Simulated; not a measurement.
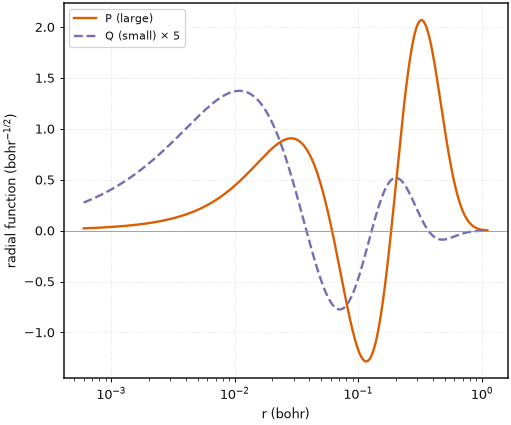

System: the polonium ion Po⁴⁸⁺, configuration [Kr]. Computed with the in-house radial solver: Dirac Kohn-Sham, PBE, spin-unpolarised, spherical densities, finite nucleus.

```
Z 84
configuration [Kr] 5s0 4d0
relativity Dirac
functional pbe,pbe
spin unpolarised
j_filling energy
nucleus finite rms 5.5628 fm
c 137.035999084
```

The plot shows the large and small radial components of one occupied spinor.

**Which spinor (n, l, j) is it?**

It is 4p1/2. The spinor has κ = 1: the large component has l = 1 and 2 radial nodes (r = 0.0612 and 0.184 bohr), the small one has l = 0. The small component carries 0.36 % of the norm; ⟨r⟩ = 0.329 bohr and the eigenvalue is −2899 eV. The nodes of P give n − l − 1 and its extent picks the shell; Q has as many nodes as P for κ < 0 and one more for κ > 0.

Time and hardware: the run behind this needed 0.08 s of wall time on one thread (processor not recorded).
